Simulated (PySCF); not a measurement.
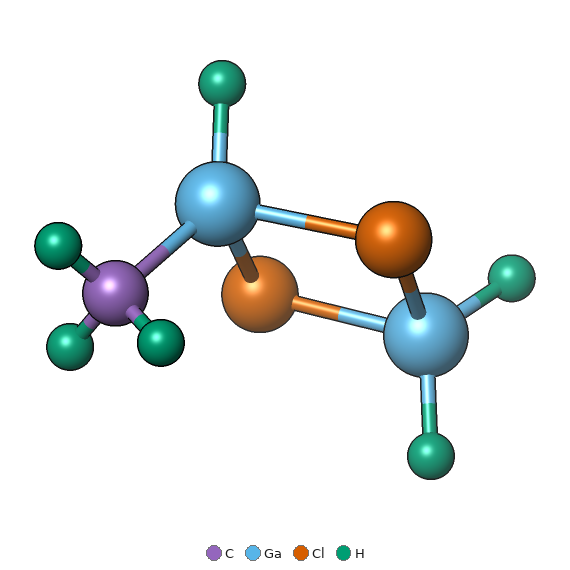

The computed structure is the end point of a GFN2-xTB optimisation. No frequency run is at hand to confirm it as a minimum. Method: B3LYP/def2-SVPD, gas phase (PySCF 2.14.0). Excitations: vertical, linear response.

Q: Give the LUMO energy (Kohn–Sham orbital) at this level.

A: −1.03 eV.

Q: What is the lowest vertical singlet excitation?

A: 5.92 eV.

Q: What is the brightest of the 8 lowest singlets?

A: 7.39 eV.

Q: What is the dipole moment?

A: 1.40 D.

The geometry is semi-empirical. Around Ga such bond lengths and angles can be off by a tenth of an ångström or more and by several degrees, and values that hang on the shape move with them.

Time and hardware: the TDDFT B3LYP/def2-SVPD run behind this (11 atoms in its input) took 30 s on one thread (processor not recorded).
